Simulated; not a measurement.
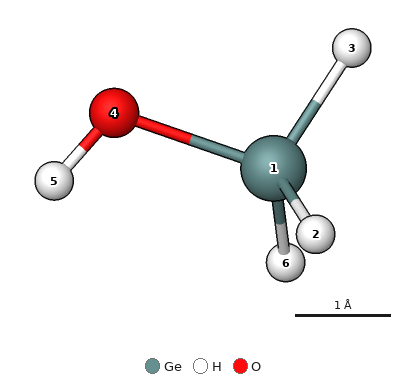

**Figure 1.** The starting structure (ball-and-stick view, seen on its broad side; atoms are numbered from 1 in the order of the input). Sticks mark near contacts.

## Molecular dynamics of GeH4O (part 1 of 4)

- system: GeH4O
- method: RKS PBE0-D4/def2-SVP

It belongs to a series of runs on one base structure; here: dynamics from the start. Figures and captions count atoms from 1; the log counts them from 0 in places.

**Input**
```yaml
crystal:
  periodic: [false, false, false]
  atoms:
    - { symbol: Ge, position_ang: [-0.007667, -0.050927, -0.026709] }
    - { symbol: H, position_ang: [-0.101133, 0.033644, 1.511845] }
    - { symbol: H, position_ang: [1.447488, 0.057136, -0.49578] }
    - { symbol: O, position_ang: [-0.819927, 1.34674, -0.778966] }
    - { symbol: H, position_ang: [-1.76234, 1.375677, -0.584732] }
    - { symbol: H, position_ang: [-0.650021, -1.36917, -0.509257] }
basis:
  gaussian: { orbitals: def2-SVP }
hamiltonian:
  xc: pbe0
  dispersion: d4
md:
  timestep: 1.0
  n_steps: 250
  ensemble: nvt_langevin
  temperature: 400.0
  initial_velocities: maxwell_boltzmann
  seed: 437900
  friction: 0.005
```

Hardware: 1 thread of Arm Neoverse N1, 24 GiB of memory available, shared host.

Command:
```bash
dft run input.yaml --threads 1 --pin off --max-ram 2048MiB --backend cpu --events-out ev --progress --plain --runs-dir out
```

**The program's output**
```
Engine: dft, aarch64-unknown-linux-gnu
Functional definition: PBE0
  parameter a = 0.25
  parameter kappa = 0.804
  parameter beta = 0.06672455060314922
  exchange = (1 - a)*pbe_x(kappa = kappa, mu = beta*pi^2/3) + a*exact_x
  correlation = pbe_c(beta = beta)
701 factors; integrals over basis functions are off by at most 3.3e-4 eV
mean field evaluation 1: about -58608.6073 eV, gradient 4.8e1 eV
mean field evaluation 2: about -58599.0093 eV, gradient 8.5e1 eV
mean field evaluation 4: about -58612.3814 eV, gradient 1.8e0 eV
mean field evaluation 8: about -58612.3867 eV, gradient 6.2e-3 eV
mean field -58612.38669268 eV, -2153.9654820534 hartree, gradient 3.0e-5 eV, S^2 0.000000; 0 other end points of the search recorded, 0 dependent functions left out
the calculation of the forces begins
reference -58612.38671520 eV, -2153.9654828808 hartree; 22, 22 occupied and 44, 44 virtual orbitals, 701 factors
md step     0: t =     0.00 fs  T =   333.3 K  F+E_penalty+E_count = -58612.44155336 eV  E_kin = 0.258520 eV  (21 SCF iters)
these checks for a lower state are left out or cut short: starts, cluster_reference, orbital_swaps, neighbouring_geometries, increment
701 factors; integrals over basis functions are off by at most 3.4e-4 eV
mean field evaluation 16: about -58612.3728 eV, gradient 2.0e-2 eV
mean field -58612.37277558 eV, -2153.9649706093 hartree, gradient 1.9e-5 eV, S^2 0.000000; 0 other end points of the search recorded, 0 dependent functions left out
the calculation of the forces begins
reference -58612.37279817 eV, -2153.9649714396 hartree; 22, 22 occupied and 44, 44 virtual orbitals, 701 factors
md step     1: t =     1.00 fs  T =   308.2 K  F+E_penalty+E_count = -58612.42764311 eV  E_kin = 0.239013 eV  (22 SCF iters, 3 dispersion substeps)
[... from here on the SCF iterations and repeated set-up lines of each step are left out, up to the last step ...]
md step     2: t =     2.00 fs  T =   268.1 K  F+E_penalty+E_count = -58612.39545751 eV  E_kin = 0.207934 eV  (22 SCF iters, 3 dispersion substeps)
md step     3: t =     3.00 fs  T =   227.5 K  F+E_penalty+E_count = -58612.36199046 eV  E_kin = 0.176449 eV  (23 SCF iters, 3 dispersion substeps)
md step     4: t =     4.00 fs  T =   195.4 K  F+E_penalty+E_count = -58612.33936999 eV  E_kin = 0.151580 eV  (23 SCF iters, 3 dispersion substeps)
md step     5: t =     5.00 fs  T =   186.2 K  F+E_penalty+E_count = -58612.32850178 eV  E_kin = 0.144413 eV  (22 SCF iters, 3 dispersion substeps)
md step     6: t =     6.00 fs  T =   199.9 K  F+E_penalty+E_count = -58612.32676854 eV  E_kin = 0.155002 eV  (23 SCF iters, 3 dispersion substeps)
md step     7: t =     7.00 fs  T =   226.8 K  F+E_penalty+E_count = -58612.34187745 eV  E_kin = 0.175893 eV  (23 SCF iters, 3 dispersion substeps)
md step     8: t =     8.00 fs  T =   272.8 K  F+E_penalty+E_count = -58612.36572254 eV  E_kin = 0.211550 eV  (22 SCF iters, 3 dispersion substeps)
md step     9: t =     9.00 fs  T =   274.7 K  F+E_penalty+E_count = -58612.36712892 eV  E_kin = 0.213034 eV  (22 SCF iters, 3 dispersion substeps)
md step    10: t =    10.00 fs  T =   247.1 K  F+E_penalty+E_count = -58612.34139094 eV  E_kin = 0.191675 eV  (22 SCF iters, 3 dispersion substeps)
md step    11: t =    11.00 fs  T =   230.3 K  F+E_penalty+E_count = -58612.30941184 eV  E_kin = 0.178606 eV  (23 SCF iters, 3 dispersion substeps)
md step    12: t =    12.00 fs  T =   207.0 K  F+E_penalty+E_count = -58612.29172735 eV  E_kin = 0.160506 eV  (23 SCF iters, 3 dispersion substeps)
md step    13: t =    13.00 fs  T =   190.6 K  F+E_penalty+E_count = -58612.30526766 eV  E_kin = 0.147857 eV  (23 SCF iters, 3 dispersion substeps)
md step    14: t =    14.00 fs  T =   227.4 K  F+E_penalty+E_count = -58612.34219125 eV  E_kin = 0.176377 eV  (23 SCF iters, 3 dispersion substeps)
md step    15: t =    15.00 fs  T =   278.5 K  F+E_penalty+E_count = -58612.37977495 eV  E_kin = 0.216021 eV  (22 SCF iters, 3 dispersion substeps)
md step    16: t =    16.00 fs  T =   307.7 K  F+E_penalty+E_count = -58612.40026851 eV  E_kin = 0.238623 eV  (22 SCF iters, 3 dispersion substeps)
md step    17: t =    17.00 fs  T =   322.4 K  F+E_penalty+E_count = -58612.39620012 eV  E_kin = 0.250020 eV  (22 SCF iters, 3 dispersion substeps)
md step    18: t =    18.00 fs  T =   301.5 K  F+E_penalty+E_count = -58612.37428562 eV  E_kin = 0.233822 eV  (22 SCF iters, 3 dispersion substeps)
md step    19: t =    19.00 fs  T =   275.0 K  F+E_penalty+E_count = -58612.35150670 eV  E_kin = 0.213242 eV  (22 SCF iters, 3 dispersion substeps)
md step    20: t =    20.00 fs  T =   258.7 K  F+E_penalty+E_count = -58612.33836971 eV  E_kin = 0.200645 eV  (22 SCF iters, 3 dispersion substeps)
md step    21: t =    21.00 fs  T =   268.1 K  F+E_penalty+E_count = -58612.33900505 eV  E_kin = 0.207951 eV  (22 SCF iters, 3 dispersion substeps)
md step    22: t =    22.00 fs  T =   298.2 K  F+E_penalty+E_count = -58612.35149118 eV  E_kin = 0.231257 eV  (23 SCF iters, 3 dispersion substeps)
md step    23: t =    23.00 fs  T =   315.9 K  F+E_penalty+E_count = -58612.36619481 eV  E_kin = 0.244974 eV  (22 SCF iters, 3 dispersion substeps)
md step    24: t =    24.00 fs  T =   351.3 K  F+E_penalty+E_count = -58612.37845013 eV  E_kin = 0.272491 eV  (22 SCF iters, 3 dispersion substeps)
md step    25: t =    25.00 fs  T =   367.2 K  F+E_penalty+E_count = -58612.37686976 eV  E_kin = 0.284769 eV  (22 SCF iters, 3 dispersion substeps)
md step    26: t =    26.00 fs  T =   316.6 K  F+E_penalty+E_count = -58612.35503395 eV  E_kin = 0.245541 eV  (22 SCF iters, 3 dispersion substeps)
md step    27: t =    27.00 fs  T =   275.4 K  F+E_penalty+E_count = -58612.32156197 eV  E_kin = 0.213620 eV  (22 SCF iters, 3 dispersion substeps)
md step    28: t =    28.00 fs  T =   236.2 K  F+E_penalty+E_count = -58612.29767731 eV  E_kin = 0.183210 eV  (23 SCF iters, 3 dispersion substeps)
md step    29: t =    29.00 fs  T =   241.9 K  F+E_penalty+E_count = -58612.29944690 eV  E_kin = 0.187611 eV  (23 SCF iters, 3 dispersion substeps)
md step    30: t =    30.00 fs  T =   295.6 K  F+E_penalty+E_count = -58612.32118077 eV  E_kin = 0.229275 eV  (23 SCF iters, 3 dispersion substeps)
md step    31: t =    31.00 fs  T =   342.7 K  F+E_penalty+E_count = -58612.34362813 eV  E_kin = 0.265768 eV  (22 SCF iters, 3 dispersion substeps)
md step    32: t =    32.00 fs  T =   363.4 K  F+E_penalty+E_count = -58612.35125780 eV  E_kin = 0.281866 eV  (22 SCF iters, 3 dispersion substeps)
md step    33: t =    33.00 fs  T =   350.9 K  F+E_penalty+E_count = -58612.35077649 eV  E_kin = 0.272180 eV  (22 SCF iters, 3 dispersion substeps)
md step    34: t =    34.00 fs  T =   322.8 K  F+E_penalty+E_count = -58612.34610224 eV  E_kin = 0.250345 eV  (22 SCF iters, 3 dispersion substeps)
md step    35: t =    35.00 fs  T =   324.1 K  F+E_penalty+E_count = -58612.33493993 eV  E_kin = 0.251350 eV  (22 SCF iters, 3 dispersion substeps)
md step    36: t =    36.00 fs  T =   331.7 K  F+E_penalty+E_count = -58612.32748457 eV  E_kin = 0.257265 eV  (22 SCF iters, 3 dispersion substeps)
md step    37: t =    37.00 fs  T =   374.3 K  F+E_penalty+E_count = -58612.33837772 eV  E_kin = 0.290299 eV  (22 SCF iters, 3 dispersion substeps)
md step    38: t =    38.00 fs  T =   453.0 K  F+E_penalty+E_count = -58612.36029205 eV  E_kin = 0.351352 eV  (22 SCF iters, 3 dispersion substeps)
md step    39: t =    39.00 fs  T =   478.1 K  F+E_penalty+E_count = -58612.37830201 eV  E_kin = 0.370760 eV  (22 SCF iters, 3 dispersion substeps)
md step    40: t =    40.00 fs  T =   497.5 K  F+E_penalty+E_count = -58612.38764500 eV  E_kin = 0.385848 eV  (22 SCF iters, 3 dispersion substeps)
md step    41: t =    41.00 fs  T =   511.3 K  F+E_penalty+E_count = -58612.38275999 eV  E_kin = 0.396547 eV  (22 SCF iters, 3 dispersion substeps)
md step    42: t =    42.00 fs  T =   464.4 K  F+E_penalty+E_count = -58612.36371352 eV  E_kin = 0.360150 eV  (22 SCF iters, 3 dispersion substeps)
md step    43: t =    43.00 fs  T =   425.9 K  F+E_penalty+E_count = -58612.34099823 eV  E_kin = 0.330302 eV  (22 SCF iters, 3 dispersion substeps)
md step    44: t =    44.00 fs  T =   407.1 K  F+E_penalty+E_count = -58612.32480406 eV  E_kin = 0.315767 eV  (22 SCF iters, 3 dispersion substeps)
md step    45: t =    45.00 fs  T =   423.9 K  F+E_penalty+E_count = -58612.32419675 eV  E_kin = 0.328782 eV  (23 SCF iters, 3 dispersion substeps)
md step    46: t =    46.00 fs  T =   445.4 K  F+E_penalty+E_count = -58612.33907568 eV  E_kin = 0.345398 eV  (23 SCF iters, 3 dispersion substeps)
md step    47: t =    47.00 fs  T =   453.1 K  F+E_penalty+E_count = -58612.35617644 eV  E_kin = 0.351443 eV  (22 SCF iters, 3 dispersion substeps)
md step    48: t =    48.00 fs  T =   476.9 K  F+E_penalty+E_count = -58612.36014998 eV  E_kin = 0.369881 eV  (22 SCF iters, 3 dispersion substeps)
md step    49: t =    49.00 fs  T =   431.6 K  F+E_penalty+E_count = -58612.35021108 eV  E_kin = 0.334710 eV  (22 SCF iters, 3 dispersion substeps)
md step    50: t =    50.00 fs  T =   393.5 K  F+E_penalty+E_count = -58612.34342642 eV  E_kin = 0.305185 eV  (22 SCF iters, 3 dispersion substeps)
md step    51: t =    51.00 fs  T =   395.5 K  F+E_penalty+E_count = -58612.34608048 eV  E_kin = 0.306745 eV  (22 SCF iters, 3 dispersion substeps)
md step    52: t =    52.00 fs  T =   373.8 K  F+E_penalty+E_count = -58612.35244012 eV  E_kin = 0.289942 eV  (22 SCF iters, 3 dispersion substeps)
md step    53: t =    53.00 fs  T =   378.6 K  F+E_penalty+E_count = -58612.36315409 eV  E_kin = 0.293598 eV  (22 SCF iters, 3 dispersion substeps)
md step    54: t =    54.00 fs  T =   414.3 K  F+E_penalty+E_count = -58612.38488654 eV  E_kin = 0.321352 eV  (22 SCF iters, 3 dispersion substeps)
md step    55: t =    55.00 fs  T =   477.1 K  F+E_penalty+E_count = -58612.40275132 eV  E_kin = 0.369991 eV  (22 SCF iters, 3 dispersion substeps)
md step    56: t =    56.00 fs  T =   480.1 K  F+E_penalty+E_count = -58612.39151725 eV  E_kin = 0.372330 eV  (22 SCF iters, 3 dispersion substeps)
md step    57: t =    57.00 fs  T =   474.6 K  F+E_penalty+E_count = -58612.36621762 eV  E_kin = 0.368093 eV  (22 SCF iters, 3 dispersion substeps)
md step    58: t =    58.00 fs  T =   439.4 K  F+E_penalty+E_count = -58612.35469057 eV  E_kin = 0.340780 eV  (22 SCF iters, 3 dispersion substeps)
md step    59: t =    59.00 fs  T =   425.7 K  F+E_penalty+E_count = -58612.34146154 eV  E_kin = 0.330159 eV  (22 SCF iters, 3 dispersion substeps)
md step    60: t =    60.00 fs  T =   384.1 K  F+E_penalty+E_count = -58612.32238509 eV  E_kin = 0.297925 eV  (22 SCF iters, 3 dispersion substeps)
md step    61: t =    61.00 fs  T =   393.2 K  F+E_penalty+E_count = -58612.31917949 eV  E_kin = 0.304920 eV  (22 SCF iters, 3 dispersion substeps)
md step    62: t =    62.00 fs  T =   416.7 K  F+E_penalty+E_count = -58612.33737610 eV  E_kin = 0.323147 eV  (22 SCF iters, 3 dispersion substeps)
md step    63: t =    63.00 fs  T =   407.5 K  F+E_penalty+E_count = -58612.34983321 eV  E_kin = 0.316031 eV  (22 SCF iters, 3 dispersion substeps)
md step    64: t =    64.00 fs  T =   377.2 K  F+E_penalty+E_count = -58612.33275962 eV  E_kin = 0.292561 eV  (22 SCF iters, 3 dispersion substeps)
md step    65: t =    65.00 fs  T =   348.4 K  F+E_penalty+E_count = -58612.30599242 eV  E_kin = 0.270192 eV  (22 SCF iters, 3 dispersion substeps)
md step    66: t =    66.00 fs  T =   374.3 K  F+E_penalty+E_count = -58612.30582397 eV  E_kin = 0.290315 eV  (23 SCF iters, 3 dispersion substeps)
md step    67: t =    67.00 fs  T =   356.3 K  F+E_penalty+E_count = -58612.31533914 eV  E_kin = 0.276355 eV  (22 SCF iters, 3 dispersion substeps)
md step    68: t =    68.00 fs  T =   333.8 K  F+E_penalty+E_count = -58612.31849663 eV  E_kin = 0.258863 eV  (22 SCF iters, 3 dispersion substeps)
md step    69: t =    69.00 fs  T =   342.5 K  F+E_penalty+E_count = -58612.32588747 eV  E_kin = 0.265601 eV  (22 SCF iters, 3 dispersion substeps)
md step    70: t =    70.00 fs  T =   330.6 K  F+E_penalty+E_count = -58612.34506450 eV  E_kin = 0.256365 eV  (22 SCF iters, 3 dispersion substeps)
md step    71: t =    71.00 fs  T =   362.0 K  F+E_penalty+E_count = -58612.37098411 eV  E_kin = 0.280719 eV  (22 SCF iters, 3 dispersion substeps)
md step    72: t =    72.00 fs  T =   383.3 K  F+E_penalty+E_count = -58612.37528946 eV  E_kin = 0.297234 eV  (22 SCF iters, 3 dispersion substeps)
md step    73: t =    73.00 fs  T =   367.4 K  F+E_penalty+E_count = -58612.34139400 eV  E_kin = 0.284955 eV  (22 SCF iters, 3 dispersion substeps)
md step    74: t =    74.00 fs  T =   324.1 K  F+E_penalty+E_count = -58612.31406814 eV  E_kin = 0.251369 eV  (22 SCF iters, 3 dispersion substeps)
md step    75: t =    75.00 fs  T =   308.8 K  F+E_penalty+E_count = -58612.32926224 eV  E_kin = 0.239508 eV  (22 SCF iters, 3 dispersion substeps)
md step    76: t =    76.00 fs  T =   293.1 K  F+E_penalty+E_count = -58612.34264992 eV  E_kin = 0.227285 eV  (22 SCF iters, 3 dispersion substeps)
md step    77: t =    77.00 fs  T =   282.9 K  F+E_penalty+E_count = -58612.33698064 eV  E_kin = 0.219432 eV  (22 SCF iters, 3 dispersion substeps)
md step    78: t =    78.00 fs  T =   326.4 K  F+E_penalty+E_count = -58612.33252959 eV  E_kin = 0.253173 eV  (22 SCF iters, 3 dispersion substeps)
md step    79: t =    79.00 fs  T =   307.1 K  F+E_penalty+E_count = -58612.33527419 eV  E_kin = 0.238184 eV  (22 SCF iters, 3 dispersion substeps)
md step    80: t =    80.00 fs  T =   306.5 K  F+E_penalty+E_count = -58612.33406534 eV  E_kin = 0.237741 eV  (22 SCF iters, 3 dispersion substeps)
md step    81: t =    81.00 fs  T =   288.2 K  F+E_penalty+E_count = -58612.31186173 eV  E_kin = 0.223540 eV  (22 SCF iters, 3 dispersion substeps)
md step    82: t =    82.00 fs  T =   278.9 K  F+E_penalty+E_count = -58612.29212142 eV  E_kin = 0.216333 eV  (23 SCF iters, 3 dispersion substeps)
md step    83: t =    83.00 fs  T =   285.7 K  F+E_penalty+E_count = -58612.30690394 eV  E_kin = 0.221577 eV  (22 SCF iters, 3 dispersion substeps)
md step    84: t =    84.00 fs  T =   306.7 K  F+E_penalty+E_count = -58612.33237799 eV  E_kin = 0.237867 eV  (22 SCF iters, 3 dispersion substeps)
md step    85: t =    85.00 fs  T =   302.0 K  F+E_penalty+E_count = -58612.34615820 eV  E_kin = 0.234191 eV  (22 SCF iters, 3 dispersion substeps)
md step    86: t =    86.00 fs  T =   303.6 K  F+E_penalty+E_count = -58612.35962982 eV  E_kin = 0.235442 eV  (22 SCF iters, 3 dispersion substeps)
md step    87: t =    87.00 fs  T =   356.3 K  F+E_penalty+E_count = -58612.37790415 eV  E_kin = 0.276308 eV  (22 SCF iters, 3 dispersion substeps)
md step    88: t =    88.00 fs  T =   363.7 K  F+E_penalty+E_count = -58612.37641108 eV  E_kin = 0.282045 eV  (22 SCF iters, 3 dispersion substeps)
md step    89: t =    89.00 fs  T =   331.0 K  F+E_penalty+E_count = -58612.34374789 eV  E_kin = 0.256740 eV  (22 SCF iters, 3 dispersion substeps)
md step    90: t =    90.00 fs  T =   289.3 K  F+E_penalty+E_count = -58612.30838360 eV  E_kin = 0.224344 eV  (23 SCF iters, 3 dispersion substeps)
md step    91: t =    91.00 fs  T =   287.6 K  F+E_penalty+E_count = -58612.31011815 eV  E_kin = 0.223027 eV  (22 SCF iters, 3 dispersion substeps)
md step    92: t =    92.00 fs  T =   337.2 K  F+E_penalty+E_count = -58612.34632523 eV  E_kin = 0.261497 eV  (22 SCF iters, 3 dispersion substeps)
md step    93: t =    93.00 fs  T =   371.5 K  F+E_penalty+E_count = -58612.36777993 eV  E_kin = 0.288154 eV  (22 SCF iters, 3 dispersion substeps)
md step    94: t =    94.00 fs  T =   363.0 K  F+E_penalty+E_count = -58612.35834479 eV  E_kin = 0.281510 eV  (22 SCF iters, 3 dispersion substeps)
md step    95: t =    95.00 fs  T =   364.3 K  F+E_penalty+E_count = -58612.33714349 eV  E_kin = 0.282509 eV  (22 SCF iters, 3 dispersion substeps)
md step    96: t =    96.00 fs  T =   347.9 K  F+E_penalty+E_count = -58612.31173931 eV  E_kin = 0.269845 eV  (22 SCF iters, 3 dispersion substeps)
md step    97: t =    97.00 fs  T =   301.8 K  F+E_penalty+E_count = -58612.27436153 eV  E_kin = 0.234065 eV  (22 SCF iters, 3 dispersion substeps)
md step    98: t =    98.00 fs  T =   260.9 K  F+E_penalty+E_count = -58612.23661006 eV  E_kin = 0.202335 eV  (22 SCF iters, 3 dispersion substeps)
md step    99: t =    99.00 fs  T =   261.2 K  F+E_penalty+E_count = -58612.23011326 eV  E_kin = 0.202573 eV  (23 SCF iters, 3 dispersion substeps)
md step   100: t =   100.00 fs  T =   314.4 K  F+E_penalty+E_count = -58612.26564105 eV  E_kin = 0.243842 eV  (22 SCF iters, 3 dispersion substeps)
md step   101: t =   101.00 fs  T =   369.2 K  F+E_penalty+E_count = -58612.30303068 eV  E_kin = 0.286345 eV  (22 SCF iters, 3 dispersion substeps)
md step   102: t =   102.00 fs  T =   403.1 K  F+E_penalty+E_count = -58612.32052941 eV  E_kin = 0.312612 eV  (22 SCF iters, 3 dispersion substeps)
md step   103: t =   103.00 fs  T =   372.1 K  F+E_penalty+E_count = -58612.32818316 eV  E_kin = 0.288579 eV  (22 SCF iters, 3 dispersion substeps)
md step   104: t =   104.00 fs  T =   401.4 K  F+E_penalty+E_count = -58612.32783167 eV  E_kin = 0.311316 eV  (22 SCF iters, 3 dispersion substeps)
md step   105: t =   105.00 fs  T =   398.8 K  F+E_penalty+E_count = -58612.30706891 eV  E_kin = 0.309279 eV  (22 SCF iters, 3 dispersion substeps)
md step   106: t =   106.00 fs  T =   333.7 K  F+E_penalty+E_count = -58612.27775010 eV  E_kin = 0.258794 eV  (22 SCF iters, 3 dispersion substeps)
md step   107: t =   107.00 fs  T =   336.6 K  F+E_penalty+E_count = -58612.28997004 eV  E_kin = 0.261024 eV  (21 SCF iters, 3 dispersion substeps)
md step   108: t =   108.00 fs  T =   393.9 K  F+E_penalty+E_count = -58612.34605085 eV  E_kin = 0.305529 eV  (22 SCF iters, 3 dispersion substeps)
md step   109: t =   109.00 fs  T =   456.4 K  F+E_penalty+E_count = -58612.38756419 eV  E_kin = 0.353935 eV  (22 SCF iters, 3 dispersion substeps)
md step   110: t =   110.00 fs  T =   445.6 K  F+E_penalty+E_count = -58612.38974620 eV  E_kin = 0.345585 eV  (22 SCF iters, 3 dispersion substeps)
md step   111: t =   111.00 fs  T =   386.8 K  F+E_penalty+E_count = -58612.37674227 eV  E_kin = 0.300003 eV  (22 SCF iters, 3 dispersion substeps)
md step   112: t =   112.00 fs  T =   339.8 K  F+E_penalty+E_count = -58612.36660558 eV  E_kin = 0.263550 eV  (22 SCF iters, 3 dispersion substeps)
md step   113: t =   113.00 fs  T =   315.1 K  F+E_penalty+E_count = -58612.34756901 eV  E_kin = 0.244417 eV  (22 SCF iters, 3 dispersion substeps)
md step   114: t =   114.00 fs  T =   285.1 K  F+E_penalty+E_count = -58612.31954327 eV  E_kin = 0.221089 eV  (22 SCF iters, 3 dispersion substeps)
md step   115: t =   115.00 fs  T =   259.2 K  F+E_penalty+E_count = -58612.31831508 eV  E_kin = 0.201019 eV  (22 SCF iters, 3 dispersion substeps)
md step   116: t =   116.00 fs  T =   314.2 K  F+E_penalty+E_count = -58612.34766443 eV  E_kin = 0.243648 eV  (22 SCF iters, 3 dispersion substeps)
md step   117: t =   117.00 fs  T =   317.6 K  F+E_penalty+E_count = -58612.36597171 eV  E_kin = 0.246331 eV  (22 SCF iters, 3 dispersion substeps)
md step   118: t =   118.00 fs  T =   345.5 K  F+E_penalty+E_count = -58612.35527380 eV  E_kin = 0.267926 eV  (22 SCF iters, 3 dispersion substeps)
md step   119: t =   119.00 fs  T =   349.7 K  F+E_penalty+E_count = -58612.33407001 eV  E_kin = 0.271179 eV  (22 SCF iters, 3 dispersion substeps)
md step   120: t =   120.00 fs  T =   312.0 K  F+E_penalty+E_count = -58612.32445229 eV  E_kin = 0.241978 eV  (22 SCF iters, 3 dispersion substeps)
md step   121: t =   121.00 fs  T =   290.3 K  F+E_penalty+E_count = -58612.32122313 eV  E_kin = 0.225157 eV  (22 SCF iters, 3 dispersion substeps)
```

Run time: the PBE0-D4/def2-SVP dynamics run behind this (6 atoms in its input) took 11 min on one thread of Arm Neoverse N1. The machine was shared, so the time is rough. The program was a development build.
